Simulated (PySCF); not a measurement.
C$_{5}$H$_{6}$BrGeN

Input

```
{"job": {"kind": "uv", "xc": "PBE0", "basis": "def2-SVPD", "nstates": 8, "ntriplets": 3}, "charge": 0, "multiplicity": 1}
N      3.375105     2.122349     0.595220
C      2.605206     1.295299     0.382792
C      1.692254     0.301162     0.127376
C      0.608917    -0.172415    -0.474885
C     -0.615860     0.020697    -1.201662
Ge    -2.134437     0.162704     0.119302
C      1.265905    -1.085038     0.473048
Br     0.344806    -1.406991     2.195795
H     -0.576124     0.931938    -1.800380
H     -0.829996    -0.833374    -1.846980
H     -3.293081     0.713271    -0.652001
H     -1.770597     1.100659     1.217437
H     -2.494621    -1.181808     0.647370
H      1.821844    -1.968924     0.195404
```

Run with:

```sh
OMP_NUM_THREADS=1 python probes_run.py task.json out
```

Geometry: GFN2-xTB.

All numbers below come from PBE0/def2-SVPD, SCF density, gas phase in PySCF.

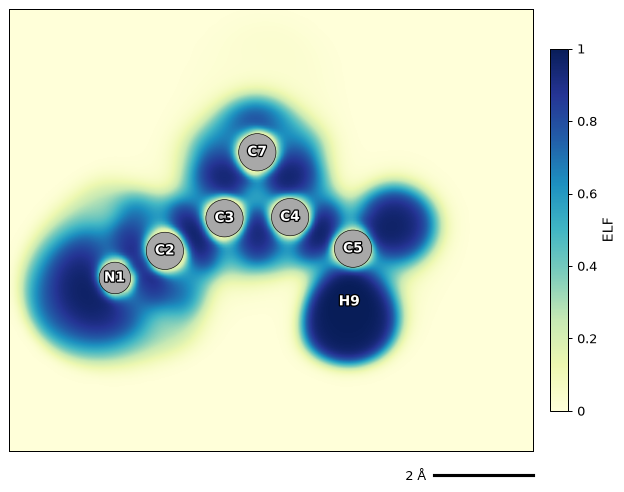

Figure 1. Electron localisation function on the plane of atoms C2, C3 and C4. Grey discs cover the atomic cores.

> Describe what can be read from this map.

The section cuts through N, C and H sites.
C–N (1.15 Å): the ELF peaks at about 0.85 between the atoms; a multiple bond.
C–C (1.33 Å): the ELF peaks at about 0.85 between the atoms (a multiple bond).
C–H (1.09 Å): the ELF climbs to about 1 towards the hydrogen, as it does in any bond to H: a covalent bond by its length.
C–C (1.37 Å): the ELF peaks at about 0.95 between the atoms (localised, covalent bonding).
C–C (1.44 Å): the ELF peaks at about 0.95 between the atoms, as expected for a covalent bond.
The ELF also peaks beside N1, away from the bonds: lone-pair regions.

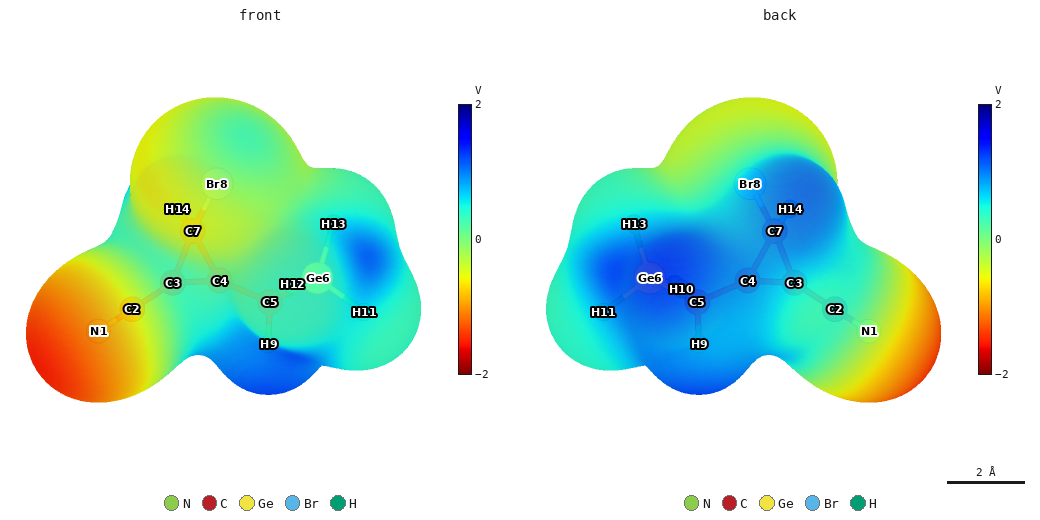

Figure 2. The electrostatic potential painted on the density surface at 0.001 e/bohr³, seen from the front and from behind; red is negative and blue positive.

> Which sites attract a positive test charge, and which a negative one?

A positive charge is drawn to the negative regions and a negative charge to the positive ones. The most negative region (about −1.5 V, or −35 kcal/mol for a unit charge) lies over N1, the most positive (about +1.3 V, or +30 kcal/mol for a unit charge) over H10. Br8 shows a σ-hole: about +0.3 V, or +7 kcal/mol for a unit charge at the tip opposite its bond, against about −0.4 V, or −9 kcal/mol for a unit charge on its flanks. N1 is a likely acceptor of a hydrogen bond.

> What dipole moment does the calculation give?

Its dipole moment is 4.83 D.

Timing: the TDDFT PBE0/def2-SVPD run behind this (14 atoms in its input) took 2.4 min on one thread of Arm Neoverse N1, with a peak memory of 0.98 GiB. The host was shared with other jobs, which can slow a run.
